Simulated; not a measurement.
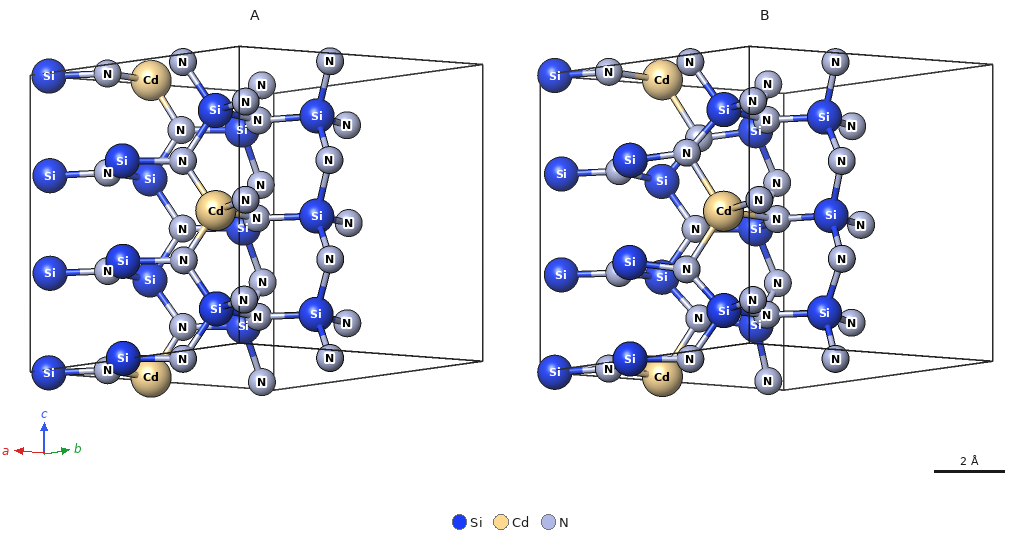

Two geometries of a defect cell of composition Si₁₆Cd₂N₂₄, drawn at one scale. One is the start of a relaxation, the other its converged end. Style: ball-and-stick. Shown: the cell of the calculation, reduced to other axes (origin shifted), from a free direction. Lengths and directions refer to the drawn axes.

The calculation used DFT, PBEsol, PAW, plane waves. Settings: plane-wave cutoff 420 eV; k-point mesh 1 × 1 × 1; mesh shifted by (0.25, 0.25, 0.25); no spin polarisation; atoms relaxed in a fixed cell; force threshold 0.03 eV/Å; at most 80 steps.

### Which one is relaxed?

Structure B is the relaxed one. The atom that moves furthest is an N atom (0.38 Å along [−3 −1 0]). By element the largest moves are N 0.38 Å, Si 0.15 Å, Cd 0.15 Å. The cell doesn't change. Some distances before and after: Cd–N 1.697 → 2.032 Å, Cd–N 1.737 → 2.057 Å, Cd–N 1.713 → 2.017 Å, Cd–N 1.740 → 2.032 Å. Among the angles between lasting bonds that change: Si–N–Si 116.0° → 132.5°, Si–N–Si 122.3° → 138.0°, Si–N–Si 122.8° → 138.5°. The energy falls by 12.471 eV per cell of the calculation in 9 accepted moves (11 points after the start). The largest force component goes from 13 to 0.0089 eV/Å. The line search rejected the trial step at point 3 of the run. 1 step only repeated the SCF at the same geometry. Cost: 13 s on 1 × NVIDIA H100 80GB HBM3 with 2 threads of AMD EPYC 7R13 Processor, peak memory 1.3 GiB.

Limits of the set-up: the periodic images lie only 7.6 Å apart, so the values are limited by the cell's size.
